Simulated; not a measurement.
# How Rh(110) screens a field

Wanted: the response of a Rh(110) slab to a perpendicular field.

Method: plane-wave DFT, r2SCAN, built-in PAW.

### Step 1. Set-up

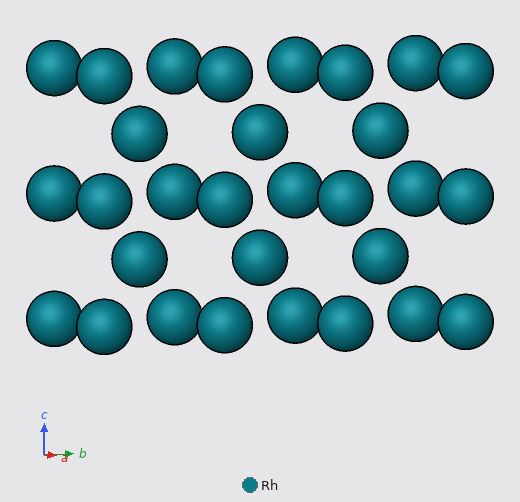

Start, viewed from the side, with the c axis up; rhodium blue. 1×3×1 cells are drawn. Some periodic images of atoms are drawn too.

The cell holds 5 atoms: 5 Rh. Its edges and angles: a = 3.800 Å, b = 2.687 Å, c = 23.374 Å, α = 90.0°, β = 90.0°, γ = 90.0°. Vacuum lies along c.

### Step 2. Single point, field 0

A sawtooth potential applies the field, turning back in the middle of the vacuum. With the dipole correction the typed value is the field outside the slab. The induced dipole is small, so the SCF threshold is tight.

Contents of input.yaml:

```yaml
crystal:
  lattice:
    - [3.8, 0.0, 0.0]
    - [0.0, 2.6870057685, 0.0]
    - [0.0, 0.0, 23.374011537]
  atoms:
    - { symbol: Rh, position: [0.0, 0.0, 0.3850430204] }
    - { symbol: Rh, position: [0.5, 0.5, 0.4425215102] }
    - { symbol: Rh, position: [0.0, 0.0, 0.5] }
    - { symbol: Rh, position: [0.5, 0.5, 0.5574784898] }
    - { symbol: Rh, position: [0.0, 0.0, 0.6149569796] }
kpoints:
  mp_grid: { grid: [14, 18, 1] }
hamiltonian:
  xc: r2scan
scf:
  occupations: { method: fermi_dirac, width: 0.1 }
  convergence: { dr2_threshold: 1.0e-10 }
efield:
  axis: 3
  dipole_correction: true
  ramp_position: 0.97
  ramp_width: 0.06
  amplitude: 0
output:
  forces: true
  write_potential: true
  write_density: true
  volumetric_format: npy
```

The run is started by

```bash
dft run input.yaml --threads 4 --pin off --max-ram 6144MiB --backend cpu --events-out ev --progress --plain --runs-dir out
```

Numbers of over 12 decimals in the logs are rounded to 6 here.

The log of the run:

```text
Engine: dft, aarch64-unknown-linux-gnu
Pseudopotentials: kind: paw
Pseudopotential: Rh, paw, valence charge 17, recommended cutoff 500 eV (meta_gga), Rh.paw
Functional definition: r2SCAN
  parameter k0 = 0.174
  parameter k1 = 0.065
  parameter a1 = 4.9479
  exchange = r2scan_x(k0 = k0, k1 = k1, a1 = a1)
  correlation = r2scan_c
Crystal: 5 atoms, lattice volume = 238.663 Å³
Basis set: ecut = 500 eV, 6013 PW (Γ), exchange–correlation on 120×80×720 points (64 copies of the dense FFT grid, shifted against one another)
Bands: 51, of which v1, the nominal top of the filled ones, is band 43 counted from 1 (42 counted from 0)
Symmetry: 4 space group operations
k-points: 80 of 252
Non-local potential: Rh, projectors of the file, l = 0: 3, l = 1: 2, l = 2: 2, l = 3: 1
PAW form: soft (Blöchl's): semilocal exchange-correlation on the pseudo side does not see the compensation charge
PAW frozen core: Rh, regenerated for the run's functional (the file was generated under x = pbe(κ = 0.804, μ = 0.219515), c = pbe(β = 0.066725))
PAW one-centre angular grid: Rh, 590 points (default); XC on 160 Gauss nodes
Initial density: superposition of atomic densities (neutral atoms: chi_scale 0, normalization atom), corrected by the library's trained network
Initial wavefunctions: pseudopotential atomic-orbital guess
Functional: x = r2scan, c = r2scan; τ floored in thin density (d = 2e-4 eV/Å³)
SCF iter   1: F=—  HF=-32072.899491 eV  |F-HF|=—  |Δ(HF+E_count)|=         —  Δρ=8.38e-3  dr2=1.22e-1  dr2_τ=4.30e-2  ethr=1.77e-3  p=-0.000 e·Å  D=-4.41e-15 V/Å  ΔV_dip=0.00 eV  dr2_dipole=9.36e-11  V_vac-E_F(+/−)=4.61/4.61 eV  ⟨swp⟩=8.6  Hψ=17727  notcnv=0  defer=1
efield: sawtooth ramp at fractional position 0.9700 (set: `efield.ramp_position`, or a place that a band, a saddle search or an elastic batch's reference lends), width 0.0600; the density the first Hamiltonian is built on has a dipole p = -0.000 e·Å; the dipole correction subtracts the counter field D = -4.41e-15 V/Å, which shifts the + side's vacuum level by +0.00 eV against the − side's; the planar-averaged density in the ramp window peaks in size at 2.6e-5 e/Å³
preconditioner: auto → LDOS  [metal: Δε(μ)=0.014 eV  Ē_g=5.230 eV  σ=0.100 eV  W_gap=0.03  n_scr=38 (ndim 8)  ℏωp=16.1 eV  f_vac=0.635  D(μ)=9.08/eV (n_scr^D=66)  β→1.0]
SCF iter   2: F=—  HF=-32072.950199 eV  |F-HF|=—  |Δ(HF+E_count)|=   5.07e-2  Δρ=3.17e-3  dr2=1.41e-2  dr2_τ=1.92e-3  ethr=1.44e-4  p=0.000 e·Å  D=7.72e-6 V/Å  ΔV_dip=-0.00 eV  dr2_dipole=1.61e-11  V_vac-E_F(+/−)=4.59/4.59 eV  ⟨swp⟩=2.5  Hψ=7490  notcnv=0  defer=14
SCF iter   3: F=—  HF=-32072.951743 eV  |F-HF|=—  |Δ(HF+E_count)|=   1.54e-3  Δρ=1.72e-3  dr2=4.07e-3  dr2_τ=2.81e-4  ethr=1.66e-5  p=0.000 e·Å  D=2.29e-6 V/Å  ΔV_dip=-0.00 eV  dr2_dipole=2.25e-9  V_vac-E_F(+/−)=4.57/4.57 eV  ⟨swp⟩=2.3  Hψ=7256  notcnv=0  defer=14
SCF iter   4: F=—  HF=-32072.951311 eV  |F-HF|=—  |Δ(HF+E_count)|=   4.32e-4  Δρ=5.36e-4  dr2=7.32e-4  dr2_τ=2.90e-5  ethr=4.78e-6  p=-0.000 e·Å  D=-2.30e-7 V/Å  ΔV_dip=0.00 eV  dr2_dipole=3.01e-11  V_vac-E_F(+/−)=4.56/4.56 eV  ⟨swp⟩=2.2  Hψ=6048  notcnv=0  defer=14
SCF iter   5: F=—  HF=-32072.951347 eV  |F-HF|=—  |Δ(HF+E_count)|=   3.66e-5  Δρ=2.64e-4  dr2=2.18e-4  dr2_τ=8.05e-6  ethr=8.62e-7  p=0.000 e·Å  D=2.06e-7 V/Å  ΔV_dip=-0.00 eV  dr2_dipole=3.50e-10  V_vac-E_F(+/−)=4.55/4.55 eV  ⟨swp⟩=2.1  Hψ=6197  notcnv=0  defer=14
SCF iter   6: F=—  HF=-32072.951306 eV  |F-HF|=—  |Δ(HF+E_count)|=   4.19e-5  Δρ=4.69e-5  dr2=6.58e-6  dr2_τ=3.13e-7  ethr=2.56e-7  p=-0.000 e·Å  D=-3.43e-7 V/Å  ΔV_dip=0.00 eV  dr2_dipole=9.80e-12  V_vac-E_F(+/−)=4.54/4.54 eV  ⟨swp⟩=2.2  Hψ=6246  notcnv=0  defer=14
SCF iter   7: F=—  HF=-32072.951349 eV  |F-HF|=—  |Δ(HF+E_count)|=   4.35e-5  Δρ=1.90e-5  dr2=6.53e-7  dr2_τ=4.34e-8  ethr=7.74e-9  p=-0.000 e·Å  D=-1.07e-7 V/Å  ΔV_dip=0.00 eV  dr2_dipole=4.37e-14  V_vac-E_F(+/−)=4.54/4.54 eV  ⟨swp⟩=2.5  Hψ=8035  notcnv=0  defer=14
SCF iter   8: F=—  HF=-32072.951349 eV  |F-HF|=—  |Δ(HF+E_count)|=   2.78e-7  Δρ=4.73e-6  dr2=6.30e-8  dr2_τ=5.12e-9  ethr=7.68e-10  p=-0.000 e·Å  D=-5.32e-8 V/Å  ΔV_dip=0.00 eV  dr2_dipole=1.97e-13  V_vac-E_F(+/−)=4.54/4.54 eV  ⟨swp⟩=2.1  Hψ=6616  notcnv=0  defer=14
SCF iter   9: F=—  HF=-32072.951349 eV  |F-HF|=—  |Δ(HF+E_count)|=   2.28e-8  Δρ=1.66e-6  dr2=6.48e-9  dr2_τ=5.69e-10  ethr=7.41e-11  p=-0.000 e·Å  D=-7.15e-9 V/Å  ΔV_dip=0.00 eV  dr2_dipole=7.52e-14  V_vac-E_F(+/−)=4.54/4.54 eV  ⟨swp⟩=2.6  Hψ=7143  notcnv=0  defer=14
SCF iter  10: F=—  HF=-32072.951349 eV  |F-HF|=—  |Δ(HF+E_count)|=   3.57e-9  Δρ=5.73e-7  dr2=5.00e-10  dr2_τ=4.12e-11  ethr=7.63e-12  p=-0.000 e·Å  D=-4.24e-9 V/Å  ΔV_dip=0.00 eV  dr2_dipole=3.92e-14  V_vac-E_F(+/−)=4.54/4.54 eV  ⟨swp⟩=2.1  Hψ=6106  notcnv=0  defer=14
iter 11 met the thresholds in force, and the SCF goes on: an eigenvalue changes by 2.47 meV, over its tolerance of 1.05 meV (output.eigenvalues, Limitations)
SCF iter  11: F=-32072.951349 eV  HF=-32072.951349 eV  |F-HF|=1.02e-10  |Δ(HF+E_count)|=   1.11e-9  Δρ=1.49e-7  dr2=7.78e-11  dr2_τ=3.42e-12  ethr=1.00e-12  p=-0.000 e·Å  D=-5.86e-11 V/Å  ΔV_dip=0.00 eV  dr2_dipole=7.55e-17  V_vac-E_F(+/−)=4.54/4.54 eV  ⟨swp⟩=13.1  Hψ=26459  notcnv=0
iter 12 met the thresholds in force, and the SCF goes on: an eigenvalue changes by 2.25 meV, over its tolerance of 1.00 meV (output.eigenvalues, Limitations)
SCF iter  12: F=-32072.951349 eV  HF=-32072.951349 eV  |F-HF|=5.82e-11  |Δ(HF+E_count)|=  1.38e-10  Δρ=4.69e-8  dr2=5.10e-12  dr2_τ=5.31e-13  ethr=1.00e-12  p=-0.000 e·Å  D=-8.75e-10 V/Å  ΔV_dip=0.00 eV  dr2_dipole=8.12e-16  V_vac-E_F(+/−)=4.54/4.54 eV  ⟨swp⟩=6.2  Hψ=22425  notcnv=0
Mixer restart at iter 12: flushing history
SCF iter  13: F=-32072.951349 eV  HF=-32072.951349 eV  |F-HF|=8.33e-10  |Δ(HF+E_count)|=  7.28e-11  Δρ=3.00e-7  dr2=6.54e-10  dr2_τ=1.78e-11  ethr=1.00e-12  p=-0.000 e·Å  D=-3.60e-8 V/Å  ΔV_dip=0.00 eV  dr2_dipole=2.55e-11  V_vac-E_F(+/−)=4.54/4.54 eV  ⟨swp⟩=1.1  Hψ=4072  notcnv=0  κ⁻¹=1.0e0(r=1)
SCF iter  14: F=-32072.951349 eV  HF=-32072.951349 eV  |F-HF|=3.96e-9  |Δ(HF+E_count)|=  5.82e-11  Δρ=3.52e-7  dr2=3.07e-9  dr2_τ=2.42e-11  ethr=1.00e-12  p=0.000 e·Å  D=2.92e-7 V/Å  ΔV_dip=-0.00 eV  dr2_dipole=9.57e-10  V_vac-E_F(+/−)=4.54/4.54 eV  ⟨swp⟩=1.0  Hψ=4066  notcnv=0  κ⁻¹=6.0e-2(r=2)
SCF iter  15: F=-32072.951349 eV  HF=-32072.951349 eV  |F-HF|=2.84e-10  |Δ(HF+E_count)|=  8.00e-11  Δρ=1.63e-7  dr2=4.76e-10  dr2_τ=5.18e-12  ethr=1.00e-12  p=-0.000 e·Å  D=-8.78e-8 V/Å  ΔV_dip=0.00 eV  dr2_dipole=1.00e-10  V_vac-E_F(+/−)=4.54/4.54 eV  ⟨swp⟩=1.0  Hψ=4066  notcnv=0  κ⁻¹=3.0e-3(r=3)
SCF iter  16: F=-32072.951349 eV  HF=-32072.951349 eV  |F-HF|=4.37e-11  |Δ(HF+E_count)|=  7.28e-12  Δρ=7.63e-8  dr2=2.74e-11  dr2_τ=1.13e-12  ethr=1.00e-12  p=0.000 e·Å  D=5.30e-9 V/Å  ΔV_dip=-0.00 eV  dr2_dipole=1.80e-13  V_vac-E_F(+/−)=4.54/4.54 eV  ⟨swp⟩=5.7  Hψ=19491  notcnv=0
SCF 1 converged in 16 iterations: F = -32072.951349 eV  dr2 = 2.74e-11
  greatest PAW one-centre occupation: 1.000 electrons in one spin orbital (limit 2), on the Rh atom at site 0 (counted from 0), in its partial waves of l = 1
WARN: The output density's exchange-correlation potential varies sharply where the density is thin. Do not read a vacuum level from v_tot or v_xc, or from such a field of the output density. On a cell that repeats whose density bears no net charge and no dipole along the vacuum's axis use v_es (v_loc + v_h of the components); under efield.dipole_correction with no amplitude use v_es + v_field, which holds any externa [...]
SCF converged after 16 iterations
an eigenvalue changed by more than its tolerance at an iteration that met the thresholds in force, so the SCF went on 2 times, its first undamped step at iteration 12: the last check found none over its tolerance
Free energy (F): -32072.951349 eV
Harris-Foulkes:  -32072.951349 eV  (|F-HF|=4.37e-11)
Internal energy: -32072.649924 eV  (E = F + TS)
E sigma→0 (E₀):  -32072.800637 eV
Entropy (-TS):   -0.301426 eV (-60.285 meV/atom)
Fermi energy:    3.141181 eV
Dipole field:    D = -0.000001 V/Å  (p = -0.000001 e·Å, saw-weighted, corrected)
Work function:   Φ+ = 4.5439 eV   Φ− = 4.5439 eV
Levels:          The Fermi level and band energies are counted from a zero that moves with the ramp; work functions are not
--- Per-component energies (eV) ---
  E_band       = -2097.182195
  E_kinetic    = 2858.740687
  E_local      = -135450.811925  (includes V_loc(G=0)·N_el)
  E_nonlocal   = 1784.283251
  E_hartree    = 65771.776982
  E_xc         = -1077.130476
  E_vxc        = -1560.941423  (∫ρ·V_xc dr)
  E_paw        = -18023.894627  (= ΣΔE_a)
  E_vpaw       = -1378.169790  (= ΣTr[D̂ρ^β])
  E_aug_tail   = 0.003371  (compensation charges beyond the density's cutoff)
  E_vtau       = 106.159271  (kinetic-family band-sum trace: ∫τ·v_τ [+ j·A + Jᵃ·Aᵃ] dr)
  E_efield     = 0.000000  (sawtooth field / dipole correction)
  E_vefield    = 0.000000  (∫n·V_field dr)
  E_ewald      = 52066.232610
  E_core_change = -1.849797  (= ΣΔE_core)
  E_smearing   = -0.301426  (= −TS)
  E_closure    = 0.000000  (closes the sum)
  Σ components = -32072.951349   (vs F -32072.951349, Δ=0.00e0)
--- Forces (eV/Å), atoms counted from 1 ---
  atom   1  Rh     0.00000000     0.00000000     1.25017867
  atom   2  Rh     0.00000000     0.00000000    -0.86998718
  atom   3  Rh     0.00000000     0.00000000     0.00000005
  atom   4  Rh     0.00000000     0.00000000     0.86998727
  atom   5  Rh     0.00000000     0.00000000    -1.25017852
  max |Σ_I F_I| component: 2.87e-7 eV/Å
--- Band table (eV; the first three rows and the last of 80) ---
  k-point 0: bands = [... 39 lower, 2.2703, 2.5249, 2.5662, 2.7865, 3.3227, 3.4894, 3.5447, 3.5878, ... 4 higher]
  k-point 1: bands = [... 39 lower, 2.2006, 2.6356, 2.6524, 2.7511, 3.1239, 3.4253, 3.6161, 3.7701, ... 4 higher]
  k-point 2: bands = [... 39 lower, 2.2053, 2.6882, 2.7648, 2.7952, 2.9086, 3.2801, 3.6866, 3.7936, ... 4 higher]
  k-point 79: bands = [... 39 lower, 2.9341, 3.7129, 3.7573, 3.8049, 3.8926, 3.9169, 5.6033, 5.8815, ... 4 higher]
```

It took 99 s on 4 threads of Arm Neoverse V1, shared host; peak memory 1.4 GiB.

Numbers from this step:

| Property | Result |
| --- | --- |
| energy at zero smearing | -32072.8006 eV |
| work function, upper face | 4.544 eV |
| dipole along the normal | -6.82e-7 e·Å |

Running mean over 1.344 Å of the planar mean; the ramp of the sawtooth is left out. Table of electron's electrostatic potential energy less the Fermi level by z:

```
z (Å)  electron's electrostatic potential energy less the Fermi level (eV)
    3                                                                 4.54
    4                                                                 4.54
    5                                                                 4.54
    6                                                                 4.52
    7                                                                 4.25
    8                                                               -0.175
    9                                                                -11.2
   10                                                                -12.7
   11                                                                -13.0
   12                                                                -13.0
   13                                                                -12.9
   14                                                                -12.3
   15                                                                -4.91
   16                                                                 3.75
   17                                                                 4.49
   18                                                                 4.54
   19                                                                 4.54
   20                                                                 4.54
```

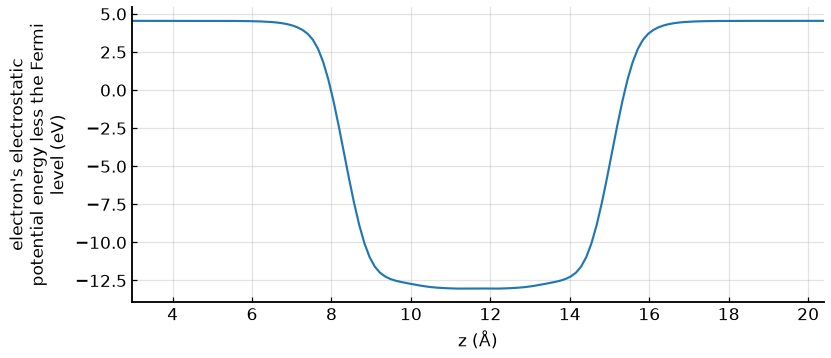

Electron's electrostatic potential energy less the Fermi level against z.

Force by atom:

```
atom  x (eV/Å)  y (eV/Å)  z (eV/Å)  size
 Rh1      0.00      0.00      1.25  1.25
 Rh2      0.00      0.00     -0.87  0.87
 Rh3      0.00      0.00      0.00  0.00
 Rh4      0.00      0.00      0.87  0.87
 Rh5      0.00      0.00     -1.25  1.25
```

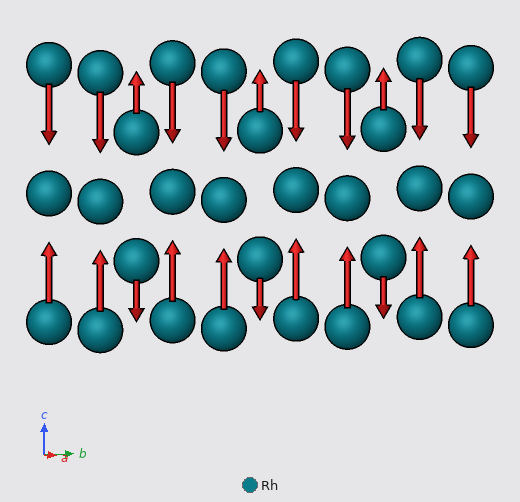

Force as arrows, the longest 1.25 eV/Å. 1×3×1 cells are drawn. Some periodic images of atoms are drawn too.

The work function of the upper face is 4.54 eV.

### Step 3. Atoms held, field 0.05 V/Å

Changes to input.yaml since step 2:

```diff
@@ -23,3 +23,3 @@
   ramp_width: 0.06
-  amplitude: 0
+  amplitude: 0.05
 output:
```

The log of the run:

```text
[...]
Crystal: 5 atoms, lattice volume = 238.663 Å³
Basis set: ecut = 500 eV, 6013 PW (Γ), exchange–correlation on 120×80×720 points (64 copies of the dense FFT grid, shifted against one another)
Bands: 51, of which v1, the nominal top of the filled ones, is band 43 counted from 1 (42 counted from 0)
Symmetry: 4 space group operations
k-points: 80 of 252
[...]
k-point 0: bands = [... 39 lower, 2.2701, 2.5247, 2.5660, 2.7862, 3.3225, 3.4892, 3.5445, 3.5876, ... 4 higher]
  k-point 1: bands = [... 39 lower, 2.2004, 2.6354, 2.6522, 2.7509, 3.1237, 3.4251, 3.6159, 3.7699, ... 4 higher]
  k-point 2: bands = [... 39 lower, 2.2051, 2.6880, 2.7645, 2.7949, 2.9084, 3.2798, 3.6864, 3.7933, ... 4 higher]
  k-point 79: bands = [... 39 lower, 2.9339, 3.7127, 3.7571, 3.8047, 3.8924, 3.9167, 5.6031, 5.8813, ... 4 higher]
[key lines of the parts left out:]
SCF converged after 17 iterations
Free energy (F): -32072.951949 eV
Fermi energy:    3.140973 eV
Dipole field:    D = 0.018173 V/Å  (p = 0.023969 e·Å, saw-weighted, corrected)
```

Wall time 100 s (4 threads); peak memory 1.4 GiB; 6.6 min of CPU time.

The dipole is 0.0240 e·Å.

### Step 4. Single point, field -0.05 V/Å

Changes to input.yaml since step 3:

```diff
@@ -23,3 +23,3 @@
   ramp_width: 0.06
-  amplitude: 0.05
+  amplitude: -0.05
 output:
```

The log of the run:

```text
[...]
Crystal: 5 atoms, lattice volume = 238.663 Å³
Basis set: ecut = 500 eV, 6013 PW (Γ), exchange–correlation on 120×80×720 points (64 copies of the dense FFT grid, shifted against one another)
Bands: 51, of which v1, the nominal top of the filled ones, is band 43 counted from 1 (42 counted from 0)
Symmetry: 4 space group operations
k-points: 80 of 252
[...]
k-point 0: bands = [... 39 lower, 2.2701, 2.5247, 2.5660, 2.7862, 3.3225, 3.4892, 3.5445, 3.5876, ... 4 higher]
  k-point 1: bands = [... 39 lower, 2.2004, 2.6354, 2.6522, 2.7509, 3.1237, 3.4251, 3.6159, 3.7699, ... 4 higher]
  k-point 2: bands = [... 39 lower, 2.2051, 2.6880, 2.7645, 2.7949, 2.9084, 3.2798, 3.6864, 3.7933, ... 4 higher]
  k-point 79: bands = [... 39 lower, 2.9339, 3.7127, 3.7571, 3.8047, 3.8924, 3.9167, 5.6031, 5.8813, ... 4 higher]
[key lines of the parts left out:]
SCF converged after 17 iterations
Free energy (F): -32072.951949 eV
Fermi energy:    3.140972 eV
Dipole field:    D = -0.018173 V/Å  (p = -0.023969 e·Å, saw-weighted, corrected)
```

It took 1.7 min on 4 threads; peak memory 1.4 GiB.

The dipole is -0.0240 e·Å.

### Step 5. Atoms held, field 0.1 V/Å

Changes to input.yaml since step 4:

```diff
@@ -23,3 +23,3 @@
   ramp_width: 0.06
-  amplitude: -0.05
+  amplitude: 0.1
 output:
```

The log of the run:

```text
[...]
Crystal: 5 atoms, lattice volume = 238.663 Å³
Basis set: ecut = 500 eV, 6013 PW (Γ), exchange–correlation on 120×80×720 points (64 copies of the dense FFT grid, shifted against one another)
Bands: 51, of which v1, the nominal top of the filled ones, is band 43 counted from 1 (42 counted from 0)
Symmetry: 4 space group operations
k-points: 80 of 252
[...]
k-point 0: bands = [... 39 lower, 2.2695, 2.5241, 2.5651, 2.7856, 3.3219, 3.4885, 3.5437, 3.5870, ... 4 higher]
  k-point 1: bands = [... 39 lower, 2.1998, 2.6348, 2.6514, 2.7503, 3.1231, 3.4245, 3.6151, 3.7692, ... 4 higher]
  k-point 2: bands = [... 39 lower, 2.2044, 2.6873, 2.7639, 2.7943, 2.9078, 3.2792, 3.6858, 3.7926, ... 4 higher]
  k-point 79: bands = [... 39 lower, 2.9333, 3.7121, 3.7565, 3.8040, 3.8917, 3.9161, 5.6025, 5.8807, ... 4 higher]
[key lines of the parts left out:]
SCF converged after 16 iterations
Free energy (F): -32072.953746 eV
Fermi energy:    3.140346 eV
Dipole field:    D = 0.036351 V/Å  (p = 0.047945 e·Å, saw-weighted, corrected)
```

It took 99 s on 4 threads; peak memory 1.4 GiB.

The dipole is 0.0479 e·Å.

### Step 6. Atoms held, field -0.1 V/Å

Changes to input.yaml since step 5:

```diff
@@ -23,3 +23,3 @@
   ramp_width: 0.06
-  amplitude: 0.1
+  amplitude: -0.1
 output:
```

The log of the run:

```text
[...]
Crystal: 5 atoms, lattice volume = 238.663 Å³
Basis set: ecut = 500 eV, 6013 PW (Γ), exchange–correlation on 120×80×720 points (64 copies of the dense FFT grid, shifted against one another)
Bands: 51, of which v1, the nominal top of the filled ones, is band 43 counted from 1 (42 counted from 0)
Symmetry: 4 space group operations
k-points: 80 of 252
[...]
k-point 0: bands = [... 39 lower, 2.2695, 2.5241, 2.5651, 2.7856, 3.3219, 3.4885, 3.5437, 3.5870, ... 4 higher]
  k-point 1: bands = [... 39 lower, 2.1998, 2.6348, 2.6514, 2.7503, 3.1231, 3.4245, 3.6151, 3.7692, ... 4 higher]
  k-point 2: bands = [... 39 lower, 2.2044, 2.6873, 2.7639, 2.7943, 2.9078, 3.2792, 3.6858, 3.7926, ... 4 higher]
  k-point 79: bands = [... 39 lower, 2.9333, 3.7121, 3.7565, 3.8040, 3.8917, 3.9161, 5.6025, 5.8807, ... 4 higher]
[key lines of the parts left out:]
SCF converged after 16 iterations
Free energy (F): -32072.953746 eV
Fermi energy:    3.140346 eV
Dipole field:    D = -0.036351 V/Å  (p = -0.047945 e·Å, saw-weighted, corrected)
```

It took 99 s on 4 threads; peak memory 1.4 GiB; 6.5 min of CPU time.

The dipole is -0.0479 e·Å.

### Step 7. Single point, field 0.2 V/Å

Changes to input.yaml since step 6:

```diff
@@ -23,3 +23,3 @@
   ramp_width: 0.06
-  amplitude: -0.1
+  amplitude: 0.2
 output:
```

The log of the run:

```text
[...]
Crystal: 5 atoms, lattice volume = 238.663 Å³
Basis set: ecut = 500 eV, 6013 PW (Γ), exchange–correlation on 120×80×720 points (64 copies of the dense FFT grid, shifted against one another)
Bands: 51, of which v1, the nominal top of the filled ones, is band 43 counted from 1 (42 counted from 0)
Symmetry: 4 space group operations
k-points: 80 of 252
[...]
k-point 0: bands = [... 39 lower, 2.2670, 2.5215, 2.5619, 2.7831, 3.3194, 3.4860, 3.5409, 3.5844, ... 4 higher]
  k-point 1: bands = [... 39 lower, 2.1973, 2.6322, 2.6481, 2.7479, 3.1206, 3.4220, 3.6122, 3.7667, ... 4 higher]
  k-point 2: bands = [... 39 lower, 2.2019, 2.6846, 2.7612, 2.7918, 2.9053, 3.2767, 3.6833, 3.7894, ... 4 higher]
  k-point 79: bands = [... 39 lower, 2.9309, 3.7096, 3.7540, 3.8015, 3.8892, 3.9137, 5.6001, 5.8783, ... 4 higher]
[key lines of the parts left out:]
SCF converged after 13 iterations
Free energy (F): -32072.960939 eV
Fermi energy:    3.137842 eV
Dipole field:    D = 0.072719 V/Å  (p = 0.095911 e·Å, saw-weighted, corrected)
```

Run time: 73 s. Hardware: 4 threads; peak memory 1.4 GiB.

The dipole is 0.0959 e·Å.

(Continued in part 2 of 2.)

[Logs are printed without paths, hosts, clocks, repeated set-up lines and the standing remarks that a program may print on its own settings, such as how far it seeks lower states.]

[Hosts, paths, dates, database ids (printed as entryN), source tags and the programs' standing remarks are cut or masked in the printed files.]

[Maps of the electrostatic potential energy from the program leave out the sawtooth potential of an applied field or a dipole correction, so their vacuum need not be flat; planar profiles and work functions include it.]
